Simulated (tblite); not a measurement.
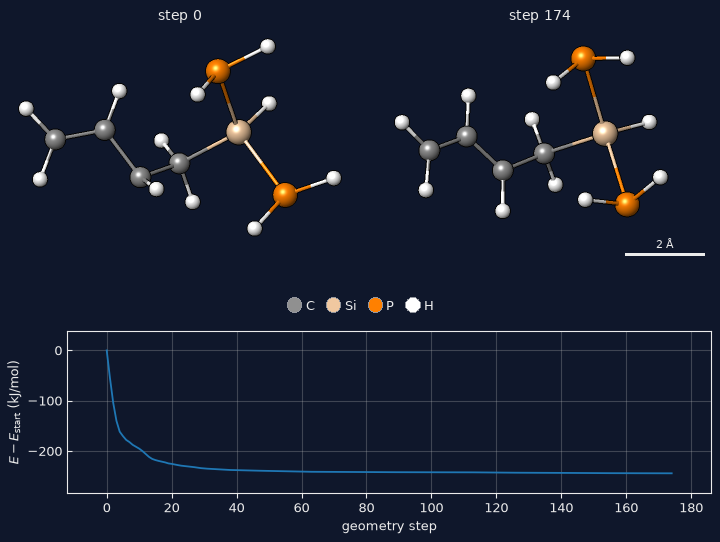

First and last geometry of a relaxation of C$_{4}$H$_{11}$P$_{2}$Si (multiplicity 2), with the history of the run. Style: ball-and-stick. Shown at a tilt.

Method: tblite, GFN2-xTB geometry optimisation, gas phase. 

Q: What do the curves and the structures tell?

A: It converged. An H atom moves most after the best rigid fit: 1.28 Å. Largest moves by element: H 1.28 Å, C 0.77 Å, P 0.61 Å, Si 0.17 Å. Near-neighbour distances that change, for instance: C–C 1.517 → 1.384 Å, H–P 1.467 → 1.386 Å, C–Si 1.859 → 1.938 Å, P–Si 2.193 → 2.260 Å. Bond angles that change, for instance: H–P–H 114.2° → 92.4°, Si–P–H 114.5° → 95.0°, Si–P–H 112.9° → 94.7°. Among other motions, groups turn about C–Si by about 25°. Over 174 geometry steps the energy falls by 244.1 kJ/mol.

```json
{"step": "0", "E − E(0), kJ/mol": "0.00"}
{"step": "1", "E − E(0), kJ/mol": "-54.97"}
{"step": "2", "E − E(0), kJ/mol": "-104.15"}
{"step": "3", "E − E(0), kJ/mol": "-140.00"}
{"step": "4", "E − E(0), kJ/mol": "-161.44"}
{"step": "5", "E − E(0), kJ/mol": "-170.23"}
{"step": "6", "E − E(0), kJ/mol": "-177.78"}
{"step": "7", "E − E(0), kJ/mol": "-182.07"}
{"step": "8", "E − E(0), kJ/mol": "-187.57"}
{"step": "9", "E − E(0), kJ/mol": "-191.28"}
{"step": "10", "E − E(0), kJ/mol": "-195.12"}
{"step": "19", "E − E(0), kJ/mol": "-224.45"}
{"step": "27", "E − E(0), kJ/mol": "-231.94"}
{"step": "36", "E − E(0), kJ/mol": "-237.00"}
{"step": "45", "E − E(0), kJ/mol": "-238.72"}
{"step": "53", "E − E(0), kJ/mol": "-239.74"}
{"step": "62", "E − E(0), kJ/mol": "-241.02"}
{"step": "70", "E − E(0), kJ/mol": "-241.42"}
{"step": "79", "E − E(0), kJ/mol": "-241.71"}
{"step": "88", "E − E(0), kJ/mol": "-241.90"}
{"step": "96", "E − E(0), kJ/mol": "-242.00"}
{"step": "105", "E − E(0), kJ/mol": "-242.09"}
{"step": "114", "E − E(0), kJ/mol": "-242.28"}
{"step": "122", "E − E(0), kJ/mol": "-242.86"}
{"step": "131", "E − E(0), kJ/mol": "-242.99"}
{"step": "139", "E − E(0), kJ/mol": "-243.17"}
{"step": "148", "E − E(0), kJ/mol": "-243.59"}
{"step": "157", "E − E(0), kJ/mol": "-243.86"}
{"step": "165", "E − E(0), kJ/mol": "-244.00"}
{"step": "174", "E − E(0), kJ/mol": "-244.12"}
```

Timing: the GFN2-xTB geometry optimisation behind this (18 atoms in its input) took 1.3 s (wall time) on one thread of Arm Neoverse V2, with a peak memory of 0.18 GiB. The host was shared, so the time is rough.
